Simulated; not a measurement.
**The self-interstitial N_i (4-fold void) in AlN (F-43m) at charge −1**

Aim: the structure, spin and electronic states of N_i (4-fold void) in AlN (F-43m) with charge −1. The model is a cell of 54 host atoms with 1 N put in.

Calculated with an electronic-structure code; plane-wave PAW DFT, r2SCAN, HSE06 and PBE0; relaxation and single points of a defect supercell at fixed charge in a uniform background.

## Step 1: The starting structure

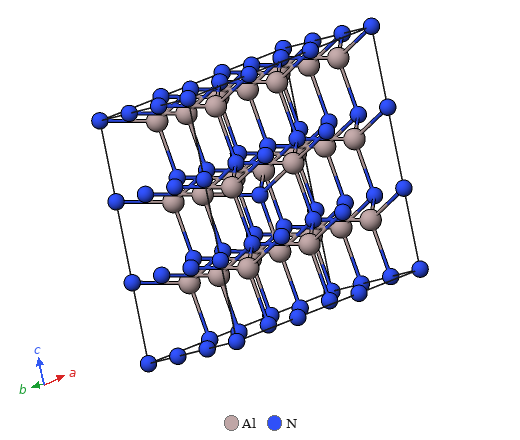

The cell as given, slightly off an axis (aluminium light grey, nitrogen blue). Bonds to atoms that aren't drawn are left out. Some periodic images of atoms are drawn too.

The cell holds 55 atoms: 27 Al and 28 N. Cell: a = 9.269 Å, b = 9.269 Å, c = 9.269 Å, α = 60.0°, β = 60.0°, γ = 60.0°. It derives from AlN (space group F-43m). Nearest the centre at fractional (0.250, 0.917, 0.250): N55 at 0.00 Å, Al21 at 1.89 Å, Al19 at 1.89 Å, Al3 at 1.89 Å, Al33 at 1.89 Å, N20 at 2.18 Å, N4 at 2.18 Å, N2 at 2.18 Å. The cell carries charge −1.

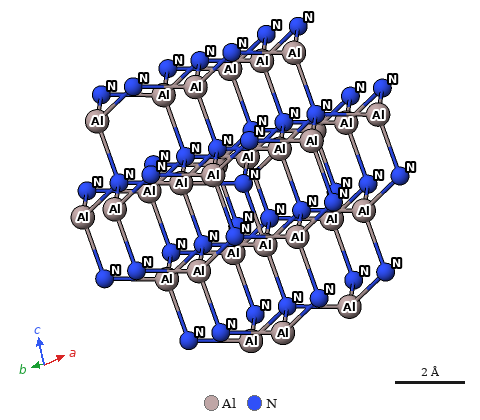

The atoms within 5 Å of the centre.

Structure file:

```xyz
55
Lattice="0.0000 6.5542 6.5542 6.5542 0.0000 6.5542 6.5542 6.5542 0.0000" Properties=species:S:1:pos:R:3 pbc="T T T"
Al    0.0000    0.0000    0.0000
N     1.0924    1.0924    1.0924
Al    2.1847    2.1847    0.0000
N     3.2771    3.2771    1.0924
Al    4.3695    4.3695    0.0000
N     5.4618    5.4618    1.0924
Al    2.1847    0.0000    2.1847
N     3.2771    1.0924    3.2771
Al    4.3695    2.1847    2.1847
N     5.4618    3.2771    3.2771
Al    6.5542    4.3695    2.1847
N     7.6466    5.4618    3.2771
Al    4.3695    0.0000    4.3695
N     5.4618    1.0924    5.4618
Al    6.5542    2.1847    4.3695
N     7.6466    3.2771    5.4618
Al    8.7389    4.3695    4.3695
N     9.8313    5.4618    5.4618
Al    0.0000    2.1847    2.1847
N     1.0924    3.2771    3.2771
Al    2.1847    4.3695    2.1847
N     3.2771    5.4618    3.2771
Al    4.3695    6.5542    2.1847
N     5.4618    7.6466    3.2771
Al    2.1847    2.1847    4.3695
N     3.2771    3.2771    5.4618
Al    4.3695    4.3695    4.3695
N     5.4618    5.4618    5.4618
Al    6.5542    6.5542    4.3695
N     7.6466    7.6466    5.4618
Al    4.3695    2.1847    6.5542
N     5.4618    3.2771    7.6466
Al    6.5542    4.3695    6.5542
N     7.6466    5.4618    7.6466
Al    8.7389    6.5542    6.5542
N     9.8313    7.6466    7.6466
Al    0.0000    4.3695    4.3695
N     1.0924    5.4618    5.4618
Al    2.1847    6.5542    4.3695
N     3.2771    7.6466    5.4618
Al    4.3695    8.7389    4.3695
N     5.4618    9.8313    5.4618
Al    2.1847    4.3695    6.5542
N     3.2771    5.4618    7.6466
Al    4.3695    6.5542    6.5542
N     5.4618    7.6466    7.6466
Al    6.5542    8.7389    6.5542
N     7.6466    9.8313    7.6466
Al    4.3695    4.3695    8.7389
N     5.4618    5.4618    9.8313
Al    6.5542    6.5542    8.7389
N     7.6466    7.6466    9.8313
Al    8.7389    8.7389    8.7389
N     9.8313    9.8313    9.8313
N     7.6466    3.2771    7.6466
```

Screening for the image-charge correction: ε∞ = 4.64, ε0 = 8.51, computed on the host (DFPT, PBEsol, on the r2SCAN cell), and a cell off the functional's own equilibrium shifts the ionic part.

The cell's shortest repeat is 9.3 Å.

Spin is on, and the cell's moment is fixed at 2 μB.

## Step 2: Relaxation, r2SCAN

Random displacements of about 0.05 Å break the site symmetry at the start, so that the relaxation can reach a distorted minimum if there is one. Forces are taken at one point at (¼, ¼, ¼). The cell holds 1 electron more than the neutral one, with a uniform background that keeps it neutral on the whole. The moment is locked at 2 μB to get this spin state; other moments, where tried, are runs of their own.

qm1_M2.relax/input.yaml

```yaml
crystal:
  lattice:
    - [0.0, 2.18472995, 2.18472995]
    - [2.18472995, 0.0, 2.18472995]
    - [2.18472995, 2.18472995, 0.0]
  atoms:
    - { symbol: Al, position: [0.0, 0.0, 0.0] }
    - { symbol: "N", position: [0.25, 0.25, 0.25] }
  supercell: [3, 3, 3]
  defects: [{ interstitial: { symbol: "N", position: [0.25, 0.916667, 0.25] } }]
total_charge: -1
basis:
  ecutwfc: 500
  xc_grid: 2
hamiltonian:
  xc: r2scan
  pseudopotentials: { kind: paw, paw: { folder: soft_1 } }
kpoints:
  mp_grid: { grid: [1, 1, 1], shift: [0.25, 0.25, 0.25] }
magnetization:
  spin_polarized: true
  initial_magnetization: 2
  spin_locking: { lock_magnetization: hard }
scf:
  occupations: { method: fixed }
  max_iter: 60
output:
  forces: true
  charged_corrections:
    epsilon: 4.64
    static_epsilon: 8.51
    defect_position: [0.25, 0.916667, 0.25]
relax:
  f_tol: 0.02
  max_steps: 60
  random_displacement: { amplitude: 0.05, seed: 5405 }
checkpoint:
  write: "../qm1_M2.relax.run"
  compress: false
  write_wavefunctions: true
  write_every: 100000
```

Launch:

```console
dft run input.yaml --threads 8 --pin off --max-ram 18841MiB --backend cpu --events-out ev --progress --plain --runs-dir out
```

Numbers of over 12 decimals in the logs are rounded to 6 here.

The log of the run:

```text
[... repeated set-up lines and file paths are left out, and long positions are rounded to six places ...]
Warning: This run holds its total moment fixed (magnetization.spin_locking.lock_magnetization: hard) and mixes its density by anderson or broyden (scf.mixing.algorithm, typed or taken by auto). [...]
Engine: dft, aarch64-unknown-linux-gnu
Pseudopotentials: kind: paw
Pseudopotential: Al, paw, valence charge 3, recommended cutoff 500 eV (meta_gga), soft_1/Al.paw
Pseudopotential: N, paw, valence charge 5, recommended cutoff 500 eV (meta_gga), soft_1/N.paw
Functional definition: r2SCAN
  parameter k0 = 0.174
  parameter k1 = 0.065
  parameter a1 = 4.9479
  exchange = r2scan_x(k0 = k0, k1 = k1, a1 = a1)
  correlation = r2scan_c
Crystal: 55 atoms, lattice volume = 563.102 Å³
Basis set: ecut = 500 eV, 14331 PW (Γ), exchange–correlation on 144×144×144 points (8 copies of the dense FFT grid, shifted against one another)
Bands: 167, of which v1, the nominal top of the filled ones, is band 111 counted from 1 (110 counted from 0)
Symmetry: 1 space group operations
k-points: 1
Non-local potential: Al, projectors of the file, l = 0: 2, l = 1: 2, l = 2: 1
Non-local potential: N, projectors of the file, l = 0: 2, l = 1: 2, l = 2: 1
PAW form: soft (Blöchl's): semilocal exchange-correlation on the pseudo side does not see the compensation charge
PAW frozen core: Al, regenerated for the run's functional (the file was generated under x = pbe(κ = 0.804, μ = 0.219515), c = pbe(β = 0.066725))
PAW frozen core: N, regenerated for the run's functional (the file was generated under x = pbe(κ = 0.804, μ = 0.219515), c = pbe(β = 0.066725))
PAW one-centre angular grid: Al, 302 points (default); XC on 160 Gauss nodes
PAW one-centre angular grid: N, 302 points (default); XC on 160 Gauss nodes
Initial density: superposition of atomic densities (chi_scale 0.1, normalization cell, long waves kept (reshape's long-wave potential 0.15 eV rms))
Starting moments: Σ|m| = 2 μB on 55 of 55 sites
Initial wavefunctions: pseudopotential atomic-orbital guess
Functional: x = r2scan, c = r2scan; τ floored in thin density (d = 2e-4 eV/Å³)
SCF iter   1: F=—  HF=-25455.985281 eV  |F-HF|=—  |Δ(HF+E_count)|=         —  Δρ=6.84e-2 (↑6.84e-2 ↓6.69e-2)  dr2=1.22e2  dr2_τ=3.79e0  dr2_m=1.03e0  M=2.000 μB ∫|m|=2.018 μB  β_m=1.20  ethr=3.10e-3  ⟨swp⟩=5.0  Hψ=1088  notcnv=0  defer=104
preconditioner: auto → Resta (q_TF=auto, 2.336 Å⁻¹)  ε∞=3.4  [insulator: Δε(μ)=0.045 eV  Ē_g=15.199 eV  n_scr=112 (ndim 8)  ℏωp=23.3 eV  f_vac=0.000  ε∞_Penn≈3.4]
spin=Collinear: Resta preconditioning applied to the charge; magnetization (m = ρ↑ − ρ↓) channel mixes plain (no charge-response kernel on spin).
SCF iter   2: F=—  HF=-25433.589945 eV  |F-HF|=—  |Δ(HF+E_count)|=    2.24e1  Δρ=3.52e-2 (↑3.52e-2 ↓3.52e-2)  dr2=3.41e1  dr2_τ=2.68e-1  dr2_m=1.34e-2  M=2.000 μB ∫|m|=2.170 μB  β_m=1.20  ethr=3.10e-3  ⟨swp⟩=3.0  Hψ=586  notcnv=0  defer=107  κ⁻¹=1.0e0(r=1)
SCF iter   3: F=—  HF=-25430.105209 eV  |F-HF|=—  |Δ(HF+E_count)|=    3.48e0  Δρ=1.78e-2 (↑1.78e-2 ↓1.77e-2)  dr2=4.43e0  dr2_τ=5.11e-2  dr2_m=8.52e-3  M=2.000 μB ∫|m|=2.210 μB  β_m=1.20  ethr=3.10e-3  ⟨swp⟩=3.0  Hψ=525  notcnv=0  defer=107  κ⁻¹=6.8e-2(r=2)
SCF iter   4: F=—  HF=-25430.670702 eV  |F-HF|=—  |Δ(HF+E_count)|=   5.65e-1  Δρ=1.18e-2 (↑1.18e-2 ↓1.18e-2)  dr2=1.58e0  dr2_τ=2.30e-2  dr2_m=1.14e-3  M=2.000 μB ∫|m|=2.205 μB  β_m=1.20  ethr=1.99e-3  ⟨swp⟩=2.0  Hψ=294  notcnv=0  defer=108  κ⁻¹=6.5e-3(r=3)
SCF iter   5: F=—  HF=-25430.841539 eV  |F-HF|=—  |Δ(HF+E_count)|=   1.71e-1  Δρ=2.23e-3 (↑1.75e-3 ↓2.23e-3)  dr2=4.02e-2  dr2_τ=1.13e-3  dr2_m=3.20e-3  M=2.000 μB ∫|m|=2.188 μB  β_m=1.20  ethr=7.12e-4  ⟨swp⟩=2.0  Hψ=322  notcnv=0  defer=107  κ⁻¹=5.2e-4(r=4)
SCF iter   6: F=—  HF=-25430.855691 eV  |F-HF|=—  |Δ(HF+E_count)|=   1.42e-2  Δρ=1.84e-3 (↑1.18e-3 ↓1.84e-3)  dr2=2.17e-2  dr2_τ=2.45e-4  dr2_m=1.00e-3  M=2.000 μB ∫|m|=2.188 μB  β_m=1.20  ethr=1.81e-5  ⟨swp⟩=2.5  Hψ=459  notcnv=0  defer=108  κ⁻¹=1.2e-4(r=5)
SCF iter   7: F=—  HF=-25430.861372 eV  |F-HF|=—  |Δ(HF+E_count)|=   5.68e-3  Δρ=1.91e-3 (↑1.03e-3 ↓1.91e-3)  dr2=1.96e-2  dr2_τ=1.33e-4  dr2_m=1.25e-3  M=2.000 μB ∫|m|=2.184 μB  β_m=1.20  ethr=9.76e-6  ⟨swp⟩=2.5  Hψ=459  notcnv=0  defer=108  κ⁻¹=2.2e-5(r=6)
SCF iter   8: F=—  HF=-25430.864031 eV  |F-HF|=—  |Δ(HF+E_count)|=   2.66e-3  Δρ=1.98e-3 (↑1.02e-3 ↓1.98e-3)  dr2=2.08e-2  dr2_τ=1.17e-4  dr2_m=1.38e-3  M=2.000 μB ∫|m|=2.182 μB  β_m=1.20  ethr=8.85e-6  ⟨swp⟩=2.0  Hψ=431  notcnv=0  defer=108  κ⁻¹=1.4e-6(r=7)
SCF iter   9: F=—  HF=-25430.858349 eV  |F-HF|=—  |Δ(HF+E_count)|=   5.68e-3  Δρ=1.80e-3 (↑9.67e-4 ↓1.80e-3)  dr2=1.78e-2  dr2_τ=1.39e-4  dr2_m=1.27e-3  M=2.000 μB ∫|m|=2.187 μB  β_m=1.20  ethr=8.85e-6  ⟨swp⟩=2.5  Hψ=518  notcnv=0  defer=108  κ⁻¹=8.3e-7(r=8)
SCF iter  10: F=—  HF=-25430.846623 eV  |F-HF|=—  |Δ(HF+E_count)|=   1.17e-2  Δρ=2.01e-3 (↑7.82e-4 ↓2.01e-3)  dr2=2.11e-2  dr2_τ=2.43e-4  dr2_m=3.08e-3  M=2.000 μB ∫|m|=2.202 μB  β_m=1.20  ethr=8.02e-6  ⟨swp⟩=3.0  Hψ=466  notcnv=0  defer=108  κ⁻¹=8.1e-7(r=8)
SCF iter  11: F=—  HF=-25430.849380 eV  |F-HF|=—  |Δ(HF+E_count)|=   2.76e-3  Δρ=1.97e-3 (↑7.71e-4 ↓1.97e-3)  dr2=1.97e-2  dr2_τ=2.19e-4  dr2_m=3.31e-3  M=2.000 μB ∫|m|=2.199 μB  β_m=1.20  ethr=8.02e-6  ⟨swp⟩=2.5  Hψ=459  notcnv=0  defer=108  κ⁻¹=1.1e-5(r=8)
SCF iter  12: F=—  HF=-25430.849552 eV  |F-HF|=—  |Δ(HF+E_count)|=   1.72e-4  Δρ=2.00e-3 (↑7.72e-4 ↓2.00e-3)  dr2=2.01e-2  dr2_τ=2.29e-4  dr2_m=3.38e-3  M=2.000 μB ∫|m|=2.199 μB  β_m=1.20  ethr=8.02e-6  ⟨swp⟩=1.5  Hψ=233  notcnv=0  defer=102  κ⁻¹=1.1e-6(r=8)
SCF iter  13: F=—  HF=-25430.806961 eV  |F-HF|=—  |Δ(HF+E_count)|=   4.26e-2  Δρ=5.07e-3 (↑5.59e-4 ↓5.07e-3)  dr2=9.57e-2  dr2_τ=1.66e-3  dr2_m=2.93e-2  M=2.000 μB ∫|m|=2.189 μB  β_m=1.20  ethr=8.02e-6  ⟨swp⟩=4.5  Hψ=856  notcnv=0  defer=108  κ⁻¹=6.9e-5(r=8)
SCF iter  14: F=—  HF=-25430.808341 eV  |F-HF|=—  |Δ(HF+E_count)|=   1.38e-3  Δρ=5.89e-3 (↑3.30e-4 ↓5.89e-3)  dr2=1.02e-1  dr2_τ=1.56e-3  dr2_m=4.59e-2  M=2.000 μB ∫|m|=2.193 μB  β_m=1.20  ethr=8.02e-6  ⟨swp⟩=4.5  Hψ=1113  notcnv=0  defer=108  κ⁻¹=2.5e-5(r=8)
SCF iter  15: F=—  HF=-25430.808809 eV  |F-HF|=—  |Δ(HF+E_count)|=   4.68e-4  Δρ=5.84e-3 (↑3.28e-4 ↓5.84e-3)  dr2=9.54e-2  dr2_τ=1.53e-3  dr2_m=4.54e-2  M=2.000 μB ∫|m|=2.193 μB  β_m=1.20  ethr=8.02e-6  ⟨swp⟩=2.5  Hψ=459  notcnv=0  defer=108  κ⁻¹=2.7e-5(r=8)
SCF iter  16: F=—  HF=-25430.877659 eV  |F-HF|=—  |Δ(HF+E_count)|=   6.89e-2  Δρ=1.55e-3 (↑2.55e-4 ↓1.55e-3)  dr2=9.92e-3  dr2_τ=1.47e-4  dr2_m=3.01e-3  M=2.000 μB ∫|m|=2.178 μB  β_m=1.20  ethr=8.02e-6  ⟨swp⟩=4.0  Hψ=659  notcnv=0  defer=108  κ⁻¹=2.3e-5(r=8)
[...]
SCF iter   2: F=—  HF=-25434.355861 eV  |F-HF|=—  |Δ(HF+E_count)|=   1.26e-3  Δρ=6.11e-4 (↑6.06e-4 ↓6.11e-4)  dr2=7.73e-3  dr2_τ=2.85e-5  dr2_m=1.64e-5  M=2.000 μB ∫|m|=2.209 μB  β_m=1.20  ethr=6.18e-6  ⟨swp⟩=2.0  Hψ=575  notcnv=0  defer=108  κ⁻¹=1.0e0(r=1)
SCF iter   3: F=—  HF=-25434.354682 eV  |F-HF|=—  |Δ(HF+E_count)|=   1.18e-3  Δρ=3.46e-4 (↑3.46e-4 ↓3.45e-4)  dr2=2.43e-3  dr2_τ=1.21e-5  dr2_m=7.07e-6  M=2.000 μB ∫|m|=2.210 μB  β_m=1.20  ethr=3.48e-6  ⟨swp⟩=2.0  Hψ=237  notcnv=0  defer=102  κ⁻¹=9.5e-2(r=2)
SCF iter   4: F=—  HF=-25434.354477 eV  |F-HF|=—  |Δ(HF+E_count)|=   2.05e-4  Δρ=1.15e-4 (↑1.10e-4 ↓1.15e-4)  dr2=1.84e-4  dr2_τ=1.98e-6  dr2_m=2.64e-6  M=2.000 μB ∫|m|=2.210 μB  β_m=1.20  ethr=1.10e-6  ⟨swp⟩=2.0  Hψ=409  notcnv=0  defer=102  κ⁻¹=5.5e-3(r=3)
SCF iter   5: F=—  HF=-25434.354498 eV  |F-HF|=—  |Δ(HF+E_count)|=   2.11e-5  Δρ=6.24e-5 (↑6.24e-5 ↓6.09e-5)  dr2=4.79e-5  dr2_τ=5.08e-7  dr2_m=8.00e-7  M=2.000 μB ∫|m|=2.209 μB  β_m=1.20  ethr=8.28e-8  ⟨swp⟩=2.0  Hψ=427  notcnv=0  defer=102  κ⁻¹=2.3e-3(r=4)
SCF iter   6: F=—  HF=-25434.354278 eV  |F-HF|=—  |Δ(HF+E_count)|=   2.20e-4  Δρ=3.19e-5 (↑3.13e-5 ↓3.19e-5)  dr2=1.32e-5  dr2_τ=1.28e-7  dr2_m=1.08e-7  M=2.000 μB ∫|m|=2.209 μB  β_m=1.20  ethr=2.16e-8  ⟨swp⟩=2.5  Hψ=427  notcnv=0  defer=102  κ⁻¹=2.9e-4(r=5)
SCF iter   7: F=—  HF=-25434.354282 eV  |F-HF|=—  |Δ(HF+E_count)|=   3.87e-6  Δρ=9.71e-6 (↑9.23e-6 ↓9.71e-6)  dr2=1.12e-6  dr2_τ=2.32e-8  dr2_m=4.73e-8  M=2.000 μB ∫|m|=2.209 μB  β_m=1.20  ethr=5.95e-9  ⟨swp⟩=2.0  Hψ=427  notcnv=0  defer=102  κ⁻¹=4.4e-5(r=6)
SCF iter   8: F=—  HF=-25434.354282 eV  |F-HF|=—  |Δ(HF+E_count)|=   6.63e-7  Δρ=4.74e-6 (↑4.69e-6 ↓4.74e-6)  dr2=2.36e-7  dr2_τ=3.83e-9  dr2_m=1.72e-9  M=2.000 μB ∫|m|=2.209 μB  β_m=1.20  ethr=5.04e-10  ⟨swp⟩=2.0  Hψ=454  notcnv=0  defer=102  κ⁻¹=9.4e-6(r=7)
SCF iter   9: F=-25434.354283 eV  HF=-25434.354283 eV  |F-HF|=5.39e-8  |Δ(HF+E_count)|=   1.45e-7  Δρ=2.74e-6 (↑2.68e-6 ↓2.74e-6)  dr2=6.97e-8  dr2_τ=1.10e-9  dr2_m=6.03e-10  M=2.000 μB ∫|m|=2.209 μB  ethr=4.50e-11  ⟨swp⟩=3.0  Hψ=786  notcnv=0
SCF 10 converged in 9 iterations: F = -25434.354283 eV  dr2 = 6.97e-8
relax step  10: F+E_penalty+E_count = -25434.35428270 eV  Δ(F+E_penalty+E_count) = -1.360e-3 eV  max|allowed force component| = 1.847e-2 eV/Å  Δτ_max = 0.0096 Å  (9 SCF iters, accepted)
NSCF: frozen V_eff on 1 k-points
the band table was solved once a step of the walk had ended and its energy, with any forces and stress, was formed, with the checks that follow a solve (1919 applications of the Hamiltonian). They found nothing against the state; [...]
iter 1 solved again at ethr=3.14e-11 eV; its pass at ethr=3.10e-3 eV (dr2=6.97e-8 eV) is discarded
SCF iter   1: F=—  HF=-25434.354283 eV  |F-HF|=—  |Δ(HF+E_count)|=         —  Δρ=2.74e-6 (↑2.68e-6 ↓2.74e-6)  dr2=6.97e-8  dr2_τ=1.10e-9  dr2_m=6.03e-10  M=2.000 μB ∫|m|=2.209 μB  β_m=1.20  ethr=3.14e-11  ⟨swp⟩=1.0  Hψ=934  notcnv=0
SCF iter   2: F=-25434.354283 eV  HF=-25434.354283 eV  |F-HF|=3.23e-8  |Δ(HF+E_count)|=   2.74e-8  Δρ=1.99e-6 (↑1.99e-6 ↓1.99e-6)  dr2=3.96e-8  dr2_τ=5.51e-10  dr2_m=3.54e-11  M=2.000 μB ∫|m|=2.209 μB  ethr=3.14e-11  ⟨swp⟩=2.5  Hψ=565  notcnv=0
SCF 11 converged in 2 iterations: F = -25434.354283 eV  dr2 = 3.96e-8
NSCF: frozen V_eff on 1 k-points
the band table was solved once a step of the walk had ended and its energy, with any forces and stress, was formed, with the checks that follow a solve (1285 applications of the Hamiltonian). They found nothing against the state; [...]
SCF converged after 2 iterations
Stability not checked: this state was not tested for a lower state beside it, because the mixer in use, unlike msr1, does not test its closes by its own steps (another_mixer; see scf.mixing.algorithm and scf.lower_state_search)
Magnetization: 2.0000 μB (112.0000 up, 110.0000 down)
Absolute magnetization: 2.2129 μB (∫|ρ↑−ρ↓|, with the PAW one-centre terms)
Spin contamination: 0.0113 ħ² per cell (⟨S²⟩ above its minimum at these occupations)
Per-site moments (μB) at R_I (Å): [(0.00190113, 0.761830), (0.145753, 0.759275), (0.00335448, 0.765973), [... 52 left out ...]
Free energy (F): -25434.354283 eV
Harris-Foulkes:  -25434.354283 eV  (|F-HF|=3.23e-8)
Internal energy: -25434.354283 eV  (E = F + TS)
E sigma→0 (E₀):  -25434.354283 eV
Fermi energy:    8.150952 (↑ 8.032276, ↓ 8.150952) eV
--- Per-component energies (eV) ---
  E_band       = 354.843356
  E_kinetic    = 4427.731125
  E_local      = -5903.907990  (includes V_loc(G=0)·N_el)
  E_nonlocal   = 1217.516993
  E_hartree    = 2206.259327
  E_xc         = -2672.449653
  E_vxc        = -3284.965389  (∫ρ·V_xc dr)
  E_paw        = -16468.056944  (= ΣΔE_a)
  E_vpaw       = -689.554703  (= ΣTr[D̂ρ^β])
  E_aug_tail   = -0.000080  (compensation charges beyond the density's cutoff)
  E_vtau       = 175.504920  (kinetic-family band-sum trace: ∫τ·v_τ [+ j·A + Jᵃ·Aᵃ] dr)
  E_ewald      = -8238.996327
  E_core_change = -2.450733  (= ΣΔE_core)
  E_smearing   = -0.000000  (= −TS)
  E_closure    = 0.000000  (closes the sum)
  E_deformation_potential = -17.392568  (in the stress; not in F)
  Σ components = -25434.354283   (vs F -25434.354283, Δ=0.00e0)
--- Forces (eV/Å), atoms counted from 1 ---
  atom   1  Al     0.00220190    -0.00150115    -0.00197961
  atom   2  N     -0.00171300    -0.01669631     0.00121615
  atom   3  Al     0.01629604    -0.00742565    -0.00987449
  atom   4  N     -0.01851599     0.00165984     0.00366872
  [... 14 atoms left out ...]
  atom  19  Al    -0.00784393    -0.00372627     0.00389369
  atom  20  N     -0.00177172     0.00423885    -0.00327413
  atom  21  Al     0.01169006     0.01070561     0.00410612
  [... 10 atoms left out ...]
  atom  32  N      0.01658425    -0.00089589    -0.00300794
  atom  33  Al    -0.00676214     0.01170073     0.00378098
  atom  34  N     -0.00428080     0.00488584     0.00156203
  [... 20 atoms left out ...]
  atom  55  N      0.00021403     0.01006737     0.00939348
  max |Σ_I F_I| component: 7.01e-3 eV/Å
--- Charged-cell corrections in eV (Makov–Payne, q = -1.000 e, ε = 8.510) ---
  F (periodic)     = -25434.354283  (uncorrected; the corrections below are reported, never added to it)
  E_corr1          = +0.295917  (monopole, q²α_M/2εL)
  F Makov-Payne    = -25434.058366  (F + E_corr1; no measured alignment; for a localised charge, not one spread in a band: unchecked)
  no potential alignment in this run, which stands beside a crystal: run the host's input off dft write-host-input, and read the two finished runs by dft place-levels (neither reads a slab, a wire or a sheet, whose cell leaves a vacuum)
--- Band table (eV) ---
  k-point 0 ↑: bands = ["-9.4668", "-8.5893", "-8.0259", "-7.7249", [... 159 left out ...] "18.7497", "18.9422", "18.9619", "19.1930"]
  k-point 0 ↓: bands = ["-8.9503", "-8.2240", "-7.8952", "-7.6705", [... 159 left out ...] "18.7722", "18.9513", "18.9735", "19.2168"]
--- Relaxed structure (10 steps of the walk, 8 accepted, 0 SCFs on fresh bases) ---
  F+E_penalty+E_count = -25434.35428270 eV   max|allowed force component| = 1.847e-2 eV/Å
  atoms:
    - { symbol: Al, position: [0.001984, -0.000632, -0.002318] }
    - { symbol: N, position: [0.077222, 0.090311, 0.075312] }
    - { symbol: Al, position: [0.005202, -0.013203, 0.335749] }
    - { symbol: N, position: [0.076152, 0.090553, 0.422957] }
    [... 14 atoms left out ...]
    - { symbol: Al, position: [0.337318, 0.003722, 0.004231] }
    - { symbol: N, position: [0.436668, 0.103075, 0.062105] }
    - { symbol: Al, position: [0.338144, 0.004542, 0.318691] }
    [... 10 atoms left out ...]
    - { symbol: N, position: [0.424021, 0.743550, 0.075200] }
    - { symbol: Al, position: [0.320343, 0.671599, 0.335785] }
    - { symbol: N, position: [0.424073, 0.742668, 0.422904] }
    [... 20 atoms left out ...]
    - { symbol: N, position: [0.250223, 0.916686, 0.251486] }
```

Run time: 1.8 min. Hardware: 8 threads of Arm Neoverse V1, shared host; peak memory 1.9 GiB; 14 min of CPU time.

(Part 1 of 3 ends here.)

[Logs are printed without paths, hosts, clocks, repeated set-up lines and the standing remarks that a program may print on its own settings, such as how far it seeks lower states.]

[Hosts, paths, dates, database ids (printed as entryN), source tags and the programs' standing remarks are cut or masked in the printed files.]

[A defect's name tells the site on which it was built; relaxed atoms can leave that site.]

[For some hosts the program warned that the k-mesh of the response run may be too coarse for force constants and the static dielectric constant; such warnings are not shown here.]
